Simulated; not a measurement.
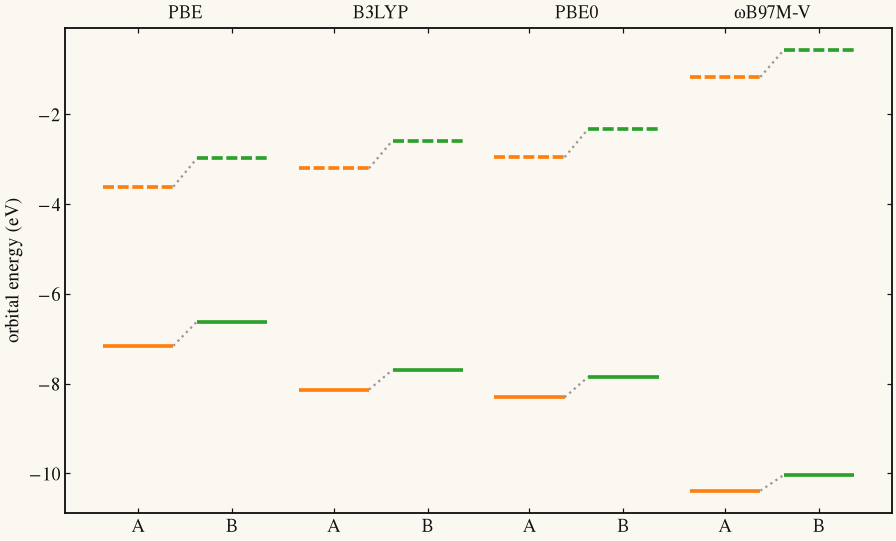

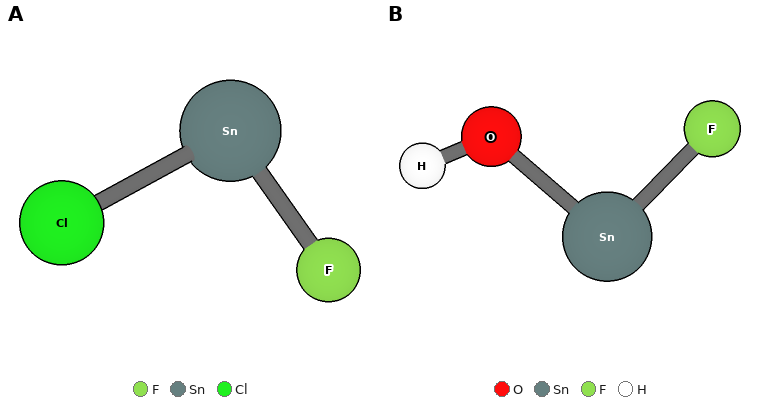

One change: A, SnClF (SMILES [F][Sn][Cl]), becomes B, SnHOF (SMILES [OH][Sn][F]). Cl on Sn is replaced by OH. HOMO (solid) and LUMO (dashed) computed in def2-TZVPP at PBE0-D4/def2-TZVP geometries, both minima by their frequencies, gas phase.

Question: What does the change do to HOMO and LUMO?

Answer: PBE: the HOMO rises by 0.54 eV, the LUMO rises by 0.63 eV, and the separation goes from 3.54 to 3.64 eV. B3LYP: the HOMO rises by 0.44 eV, the LUMO rises by 0.62 eV, and the separation goes from 4.93 to 5.11 eV. PBE0: the HOMO rises by 0.45 eV, the LUMO rises by 0.63 eV, and the separation goes from 5.35 to 5.52 eV. ωB97M-V: the HOMO rises by 0.35 eV, the LUMO rises by 0.60 eV, and the separation goes from 9.22 to 9.47 eV.

Question: Do the functionals agree on the effect?

Answer: They agree on the direction for both levels; the HOMO shift lies between 0.35 and 0.54 eV and the LUMO shift between 0.60 and 0.63 eV, while the separations themselves differ by up to 5.8 eV between functionals.

Known limits of this run: core potentials past krypton; spin-orbit coupling is left out, and with Sn it can shift these values.
